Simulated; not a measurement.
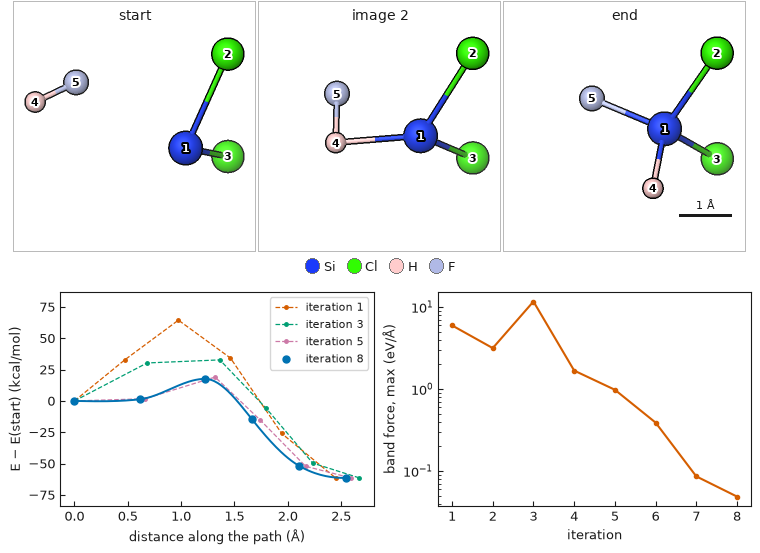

A search for the minimum-energy path of SiHCl2F, made up of SiCl$_{2}$ and HF by the nudged elastic band. Images are numbered from 0 (start) to 5 (end). The plot follows the band through its iterations. The picture is a ball-and-stick view, seen from a free direction.

Computed with RKS PBE0-D4/def2-SVP.

The input:
```yaml
crystal:
  periodic: [false, false, false]
  atoms:
    - {symbol: Si, position_ang: [0.382042, -1.005778, 0.474393]}
    - {symbol: Cl, position_ang: [1.561701, -0.916352, -1.239041]}
    - {symbol: Cl, position_ang: [-1.440475, -1.624707, -0.319755]}
    - {symbol: H, position_ang: [-0.188635, 2.016375, 0.929986]}
    - {symbol: F, position_ang: [-0.314632, 1.530462, 0.154416]}
basis:
  gaussian: {orbitals: def2-SVP}
hamiltonian: {xc: pbe0, dispersion: d4}
neb:
  images: 4
  climbing: immediate
  max_iterations: 60
  initial_path: idpp
  final_atoms:
    - {symbol: Si, position_ang: [0.000521, 0.090173, 0.071049]}
    - {symbol: Cl, position_ang: [1.657143, -0.601063, -0.863529]}
    - {symbol: Cl, position_ang: [-1.440142, -1.331066, 0.085640]}
    - {symbol: H, position_ang: [0.323036, 0.503588, 1.441426]}
    - {symbol: F, position_ang: [-0.540558, 1.338369, -0.734587]}
```

Command:
```bash
dft run in.yaml --threads 2 --pin off --events-out ev --progress --plain --max-ram 4352MiB
```

How did the profile develop, and is the result final?

Answer. The run is converged, with reservations. The band converged in 8 iterations. The largest component of the band force went from 6 to 0.049 eV/Å. The climbing image converged on the top of the path. Its curvatures weren't checked. The largest force component is 0.27 eV/Å at the start and 0.81 eV/Å at the end; unless such forces sit on atoms held in place, that end is no minimum, and the barrier measured from it can be far off. The first iteration put the highest image at 64.5 kcal/mol. Forward barrier 17.6 kcal/mol, backward barrier 79.0 kcal/mol, with image 2 at the top; the reaction energy is −61.4 kcal/mol.

Limits of the set-up: the start holds two separate molecules, 2.6 Å apart at their closest, whose relative position is a soft coordinate.

Cost: 64 s on 2 threads of Arm Neoverse V1, with other jobs on the host.
